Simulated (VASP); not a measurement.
**Band-edge properties of SbP**

The runs below take SbP at its given cell and follow the band edges through several levels. The cell is generated by rule, not measured, and may not be a known phase.

Program: VASP 6.6.1. Level of theory: PBEsol; plane waves and PAW (Sb, P), in the first sound run; inputs show where later runs differ. Results are calculated unless marked as measured.

The structure was built from a prototype and need not be the compound's stable phase.

**1. Starting point**

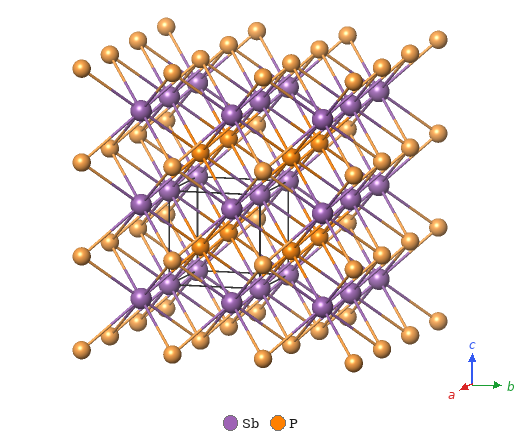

Start, viewed slightly off an axis; antimony purple, phosphorus orange. 2×2×2 cells are drawn. Some periodic images of atoms are drawn too.

Coordinates:

```
Sb P
1.0
     3.33420    0.00000    0.00000
     0.00000    3.33420    0.00000
     0.00000    0.00000    3.33420
Sb P
1 1
Direct
  0.00000 0.00000 0.00000
  0.50000 0.50000 0.50000
```

**2. Relaxation of the atoms**

The cell is kept as given; the atoms are relaxed first, so that no residual force shifts the band edges.

INCAR reads:

```
SYSTEM = SbP
PREC = Accurate
ENCUT = 400
EDIFF = 1E-06
NELM = 100
ISMEAR = 0
SIGMA = 0.02
LREAL = .FALSE.
ALGO = Normal
GGA = PS
NBANDS = 11
LORBIT = 11
LWAVE = .FALSE.
LCHARG = .FALSE.
KPAR = 4
IBRION = 2
NSW = 40
ISIF = 2
EDIFFG = -0.005
```

POSCAR reads:

```
SbP
1.0
    3.3342000000      0.0000000000      0.0000000000
    0.0000000000      3.3342000000      0.0000000000
    0.0000000000      0.0000000000      3.3342000000
Sb P
1 1
Direct
    0.0000000000      0.0000000000      0.0000000000
    0.5000000000      0.5000000000      0.5000000000
```

KPOINTS reads:

```
Automatic mesh
0
Gamma
8 8 8
0 0 0
```

Potentials, in the order of the species: Sb and P (PBE family, release 64).

Launch:

```console
> mpirun -np 4 vasp_std
```

Output:

```text
[banner, memory and clock lines left out]
running    4 mpi-ranks, on    1 nodes
 distrk:  each k-point on    1 cores,    4 groups
 distr:  one band on    1 cores,    1 groups

 POSCAR found type information on POSCAR SbP
 POSCAR found :  2 types and       2 ions
|                                                                             |
|               ----> ADVICE to this user running VASP <----                  |
|                                                                             |
|     You enforced a specific xc type in the INCAR file but a different       |
|     [... a line on the potential file left out ...]
|     I HOPE YOU KNOW WHAT YOU ARE DOING!                                     |
|                                                                             |

 LDA part: xc-table for (Slater+PW92), standard interpolation
 POSCAR, INCAR and KPOINTS ok, starting setup
 FFT: planning ... GRIDC
 FFT: planning ... GRID_SOFT
 FFT: planning ... GRID
 WAVECAR not read
 entering main loop
       N       E                     dE             d eps       ncg     rms          rms(c)
DAV:   1     0.228449155660E+02    0.22845E+02   -0.35202E+03   770   0.592E+02
DAV:   2    -0.837566301162E+01   -0.31221E+02   -0.29554E+02  1023   0.110E+02
DAV:   3    -0.959848687323E+01   -0.12228E+01   -0.11727E+01   949   0.216E+01
DAV:   4    -0.960855578604E+01   -0.10069E-01   -0.10067E-01   878   0.231E+00
DAV:   5    -0.960863464280E+01   -0.78857E-04   -0.78855E-04   949   0.215E-01    0.424E+00
DAV:   6    -0.949138555164E+01    0.11725E+00   -0.37344E-01   812   0.240E+00    0.254E+00
DAV:   7    -0.948523471805E+01    0.61508E-02   -0.41492E-02   893   0.101E+00    0.979E-01
DAV:   8    -0.948324519172E+01    0.19895E-02   -0.46126E-03   812   0.345E-01    0.148E-01
DAV:   9    -0.948309090925E+01    0.15428E-03   -0.95883E-04   854   0.156E-01    0.534E-02
DAV:  10    -0.948308609252E+01    0.48167E-05   -0.60720E-05   854   0.485E-02    0.167E-02
DAV:  11    -0.948308614564E+01   -0.53122E-07   -0.41866E-06   873   0.146E-02
   1 F= -.94830861E+01 E0= -.94825443E+01  d E =-.948309E+01
 curvature:   0.00 expect dE= 0.000E+00 dE for cont linesearch  0.000E+00
 trial: gam= 0.00000 g(F)=  0.000E+00 g(S)=  0.000E+00 ort = 0.000E+00 (trialstep = 0.100E+01)
 search vector abs. value=  0.100E-09
 reached required accuracy - stopping structural energy minimisation
```

It took 7.6 s on 4 MPI ranks of AMD EPYC 7571, shared host; peak memory 0.43 GiB.

Lines that name or quote the potential files are left out of all logs, and their timing lines are given in words.

OUTCAR, selected parts (step 2):

```text
ion  position               nearest neighbor table
   1  0.000  0.000  0.000-   2 2.89   2 2.89   2 2.89   2 2.89   2 2.89   2 2.89   2 2.89   2 2.89

  LATTYP: Found a simple cubic cell.
 ALAT       =     3.3342000000

 Subroutine GETGRP returns: Found 48 space group operations
 (whereof 48 operations were pure point group operations)

The static configuration has the point symmetry O_h .

 Found     35 irreducible k-points:

   k-points           NKPTS =     35   k-points in BZ     NKDIM =     35   number of bands    NBANDS=     11

   dimension x,y,z NGX =    24 NGY =   24 NGZ =   24
   dimension x,y,z NGXF=    48 NGYF=   48 NGZF=   48

   ENCUT  =  400.0 eV  29.40 Ry    5.42 a.u.   5.44  5.44  5.44*2*pi/ulx,y,z

   NELECT =      10.0000    total number of electrons

 k-points in reciprocal lattice and weights: Automatic mesh
   0.00000000  0.00000000  0.00000000       0.002
   0.12500000  0.00000000  0.00000000       0.012
   0.25000000  0.00000000  0.00000000       0.012
   0.37500000  0.00000000  0.00000000       0.012
   0.50000000  0.00000000  0.00000000       0.006
   0.12500000  0.12500000  0.00000000       0.023
   0.25000000  0.12500000  0.00000000       0.047
   0.37500000  0.12500000  0.00000000       0.047
   0.50000000  0.12500000  0.00000000       0.023
[...]
0.50000000  0.50000000  0.37500000       0.012
   0.50000000  0.50000000  0.50000000       0.002

 average (electrostatic) potential at core
       1 -82.7175       2 -78.6333

 E-fermi :  10.1717

 k-point     1 :       0.0000    0.0000    0.0000
  band No.  band energies     occupation
      1      -4.8103      2.00000
      2       5.6035      2.00000
      3       7.8077      2.00000
      4       7.8077      2.00000
      5       7.8077      2.00000
      6      13.0376      0.00000
      7      13.0376      0.00000
      8      17.4082      0.00000
      9      17.4082      0.00000
     10      17.4082      0.00000
    ...

 k-point     2 :       0.1250    0.0000    0.0000
  band No.  band energies     occupation
      1      -4.6014      2.00000
      2       4.4671      2.00000
      3       8.0141      2.00000
      4       8.0141      2.00000
      5       8.0971      2.00000
      6      13.2127      0.00000
      7      14.2579      0.00000
      8      16.5770      0.00000
      9      16.5770      0.00000
     10      16.6576      0.00000
    ...

 k-point     3 :       0.2500    0.0000    0.0000
  band No.  band energies     occupation
      1      -3.9762      2.00000
      2       2.3799      2.00000
      3       8.6208      2.00000
      4       8.6208      2.00000
      5       8.7080      2.00000
      6      13.7317      0.00000
      7      14.3888      0.00000
      8      14.8339      0.00000
      9      14.8339      0.00000
     10      17.6836      0.00000
    ...

  Total        1.4280954      1.4280954      1.4280954      0.0000000      0.0000000      0.0000000
  in kB       61.7295149     61.7295149     61.7295149      0.0000000      0.0000000      0.0000000
  external PRESSURE =      61.7295149 kB  Pullay stress =       0.0000000 kB

  energy-cutoff  :      400.00
  volume of cell :       37.07
      direct lattice vectors                 reciprocal lattice vectors
     3.334200000  0.000000000  0.000000000     0.299922020  0.000000000  0.000000000
     0.000000000  3.334200000  0.000000000     0.000000000  0.299922020  0.000000000
     0.000000000  0.000000000  3.334200000     0.000000000  0.000000000  0.299922020

 POSITION                                       TOTAL-FORCE (eV/Angst)
 -----------------------------------------------------------------------------------
      0.00000      0.00000      0.00000         0.000000      0.000000      0.000000
      1.66710      1.66710      1.66710         0.000000      0.000000      0.000000
 -----------------------------------------------------------------------------------
    total drift:                               -0.000000     -0.000000     -0.000000

  FREE ENERGIE OF THE ION-ELECTRON SYSTEM (eV)
  ---------------------------------------------------
  free  energy   TOTEN  =        -9.4830861456 eV

  energy  without entropy=       -9.4820024068  energy(sigma->0) =       -9.48254428

 reached required accuracy - stopping structural energy minimisation

 total charge
# of ion       s       p       d       tot
------------------------------------------
    1        1.250   1.028   0.078   2.356
    2        1.120   1.277   0.000   2.397
--------------------------------------------------
tot          2.370   2.305   0.078   4.753

[... 3 further parts left out ...]
```

CONTCAR:

```
SbP
   1.00000000000000
     3.3342000000000001    0.0000000000000000    0.0000000000000000
     0.0000000000000000    3.3342000000000001    0.0000000000000000
     0.0000000000000000    0.0000000000000000    3.3342000000000001
  Sb              P
     1     1
Direct
     0.0000000000000000    0.0000000000000000    0.0000000000000000
     0.5000000000000000    0.5000000000000000    0.5000000000000000
```

The k-mesh is coarse for a metal. The PAW data sets were made with PBE, which is usual practice but a small mismatch for other functionals. The run keeps the 48 symmetry operations of its start, so it cannot find a distortion of lower symmetry.

The forces vanish from the start, and no atom moves.

Numbers from this step:

* SCF cycles: 11
* electrons: 10
* bands: 11
* irreducible k-points: 35
* symmetry operations: 48
* free energy (TOTEN): -9.483 eV
* energy at zero smearing: -9.483 eV
* Fermi energy: 10.17 eV
* pressure: 6.173 GPa
* metallic: yes

**3. Bands on a dense mesh**

A dense even mesh and a path are solved together, since either alone can miss a band edge.

Changes to INCAR since step 2:

```diff
@@ -10,3 +10,3 @@
 GGA = PS
-NBANDS = 11
+NBANDS = 17
 LORBIT = 11
@@ -15,5 +15,2 @@
 KPAR = 4
-IBRION = 2
-NSW = 40
 ISIF = 2
-EDIFFG = -0.005
```

POSCAR is that of step 2.

KPOINTS reads:

```
Automatic mesh
0
Gamma
12 12 12
0 0 0
```

KPOINTS_OPT reads:

```
Line mode
24
Line-mode
Reciprocal
  0.00000000   0.00000000   0.00000000 GAMMA
  0.00000000   0.50000000   0.00000000 X

  0.00000000   0.50000000   0.00000000 X
  0.50000000   0.50000000   0.00000000 M

  0.50000000   0.50000000   0.00000000 M
  0.00000000   0.00000000   0.00000000 GAMMA

  0.00000000   0.00000000   0.00000000 GAMMA
  0.50000000   0.50000000   0.50000000 R

  0.50000000   0.50000000   0.50000000 R
  0.00000000   0.50000000   0.00000000 X

  0.50000000   0.50000000   0.00000000 M
  0.50000000   0.50000000   0.50000000 R
```

Launch:

```console
> mpirun -np 4 vasp_std
```

Output:

```text
[banner, memory and clock lines left out]
running    4 mpi-ranks, on    1 nodes
 distrk:  each k-point on    1 cores,    4 groups
 distr:  one band on    1 cores,    1 groups

 POSCAR found type information on POSCAR SbP
 POSCAR found :  2 types and       2 ions
 [... a notice as in an earlier step ...]

 LDA part: xc-table for (Slater+PW92), standard interpolation
 POSCAR, INCAR and KPOINTS ok, starting setup
 FFT: planning ... GRIDC
 FFT: planning ... GRID_SOFT
 FFT: planning ... GRID
 WAVECAR not read
 entering main loop
       N       E                     dE             d eps       ncg     rms          rms(c)
DAV:   1     0.172931967692E+02    0.17293E+02   -0.31476E+03  2864   0.380E+02
DAV:   2    -0.871074097623E+01   -0.26004E+02   -0.24975E+02  3926   0.831E+01
DAV:   3    -0.963304423049E+01   -0.92230E+00   -0.91706E+00  3376   0.138E+01
DAV:   4    -0.963734097482E+01   -0.42967E-02   -0.42961E-02  3700   0.121E+00
DAV:   5    -0.963736660696E+01   -0.25632E-04   -0.25632E-04  3382   0.921E-02    0.429E+00
DAV:   6    -0.951604295910E+01    0.12132E+00   -0.35201E-01  3165   0.162E+00    0.253E+00
DAV:   7    -0.951051100231E+01    0.55320E-02   -0.22154E-02  3733   0.559E-01    0.109E+00
DAV:   8    -0.950828966317E+01    0.22213E-02   -0.25747E-03  3079   0.188E-01    0.735E-02
DAV:   9    -0.950822389886E+01    0.65764E-04   -0.38761E-04  3430   0.701E-02    0.444E-02
DAV:  10    -0.950822247500E+01    0.14239E-05   -0.29266E-05  3182   0.240E-02    0.896E-03
DAV:  11    -0.950822264852E+01   -0.17352E-06   -0.14777E-06  3770   0.620E-03
   1 F= -.95082226E+01 E0= -.95079801E+01  d E =-.485092E-03
 Start KPOINTS_OPT (optional k-point list driver)
k-point batch [1-84\144]
       N       E                     dE             ncg
DAV:   1     0.630836351379E+04   -0.98007E+04     2864
DAV:   2     0.402877874103E+04   -0.22796E+04     3849
DAV:   3     0.394107352923E+04   -0.87705E+02     3286
DAV:   4     0.394067673425E+04   -0.39679E+00     3735
DAV:   5     0.394067444048E+04   -0.22938E-02     3401
DAV:   6     0.394067442084E+04   -0.19644E-04     3732
DAV:   7     0.394067442066E+04   -0.18320E-06     2843
k-point batch [85-144\144]
       N       E                     dE             ncg
DAV:   1     0.617504840661E+04   -0.17051E+05     2048
DAV:   2     0.468384518454E+04   -0.14912E+04     2754
DAV:   3     0.463619422594E+04   -0.47651E+02     2560
DAV:   4     0.463599762194E+04   -0.19660E+00     2782
DAV:   5     0.463599645509E+04   -0.11669E-02     2568
DAV:   6     0.463599644531E+04   -0.97803E-05     2637
DAV:   7     0.463599644520E+04   -0.11022E-06     2235
```

The job ended after 39 s (4 MPI ranks; peak memory 0.59 GiB; 2.2 min of CPU time).

OUTCAR, selected parts (step 3):

```text
The static configuration has the point symmetry O_h .

 Found     84 irreducible k-points:

   k-points           NKPTS =     84   k-points in BZ     NKDIM =     84   number of bands    NBANDS=     17

   NELECT =      10.0000    total number of electrons

 E-fermi :  10.2701

 k-point     1 :       0.0000    0.0000    0.0000
  band No.  band energies     occupation
      1      -4.8105      2.00000
      2       5.6037      2.00000
      3       7.8064      2.00000
      4       7.8064      2.00000
      5       7.8064      2.00000
      6      13.0370      0.00000
      7      13.0370      0.00000
      8      17.4091      0.00000
      9      17.4091      0.00000
     10      17.4091      0.00000
    ...

 k-point     2 :       0.0833    0.0000    0.0000
  band No.  band energies     occupation
      1      -4.7176      2.00000
      2       5.0409      2.00000
      3       7.8984      2.00000
      4       7.8984      2.00000
      5       7.9533      2.00000
      6      13.1149      0.00000
      7      13.6356      0.00000
      8      17.0148      0.00000
      9      17.0148      0.00000
     10      17.0307      0.00000
    ...

  Total        1.4815961      1.4815961      1.4815961      0.0000000     -0.0000000      0.0000000
  in kB       64.0420870     64.0420870     64.0420870      0.0000000     -0.0000000      0.0000000
  external PRESSURE =      64.0420870 kB  Pullay stress =       0.0000000 kB

  FREE ENERGIE OF THE ION-ELECTRON SYSTEM (eV)
  ---------------------------------------------------
  free  energy   TOTEN  =        -9.5082226485 eV

  energy  without entropy=       -9.5077375561  energy(sigma->0) =       -9.50798010

 total charge
# of ion       s       p       d       tot
------------------------------------------
    1        1.250   1.029   0.078   2.358
    2        1.124   1.273   0.000   2.397
--------------------------------------------------
tot          2.374   2.303   0.078   4.755

[... 7 parts as in an earlier step ...]

[... 6 further parts left out ...]
```

This step gave:

```yaml
bands: 17
irreducible_k_points: 84
free_energy_toten: -9.508 eV
energy_at_zero_smearing: -9.508 eV
fermi_energy: 10.27 eV
pressure: 6.404 GPa
```

The electronic bands at the labelled points (eV, zero at the Fermi level; # counts the bands kept):

```tsv
point	#2	#3	#4	#5	#6	#7	#8	#9
Γ	-4.67	-2.46	-2.46	-2.46	2.77	2.77	7.14	7.14
X	-11.59	0.10	0.10	0.30	1.10	1.65	1.65	4.96
M	-8.97	-7.07	-7.07	0.89	3.99	4.60	4.60	6.76
Γ	-4.67	-2.46	-2.46	-2.46	2.77	2.77	7.14	7.14
R	-6.72	-3.70	-3.70	-3.70	-3.54	-3.54	-3.54	15.77
X	-11.59	0.10	0.10	0.30	1.10	1.65	1.65	4.96
jump to M	-8.97	-7.07	-7.07	0.89	3.99	4.60	4.60	6.76
R	-6.72	-3.70	-3.70	-3.70	-3.54	-3.54	-3.54	15.77
```

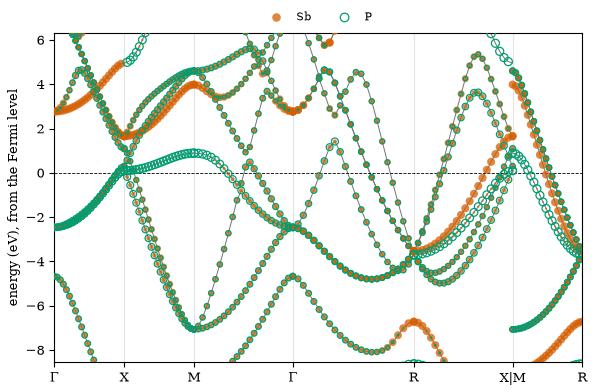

Electronic bands along the path; dots are coloured as in the legend, and their area grows with the weight.

Of the bands kept, 6 cross the Fermi level on this path.

[end of part 1 of 2]

[Lines on the potential files, build, host, timing and source positions are cut from VASP's logs without a mark.]

[Logs are printed without paths, hosts, clocks, repeated set-up lines and the standing remarks that a program may print on its own settings, such as how far it seeks lower states.]

[Hosts, paths, dates, database ids (printed as entryN), source tags and the programs' standing remarks are cut or masked in the printed files.]

[In band tables of VASP the shares of atoms and orbitals are scaled to a sum of 1 inside the atoms' spheres.]
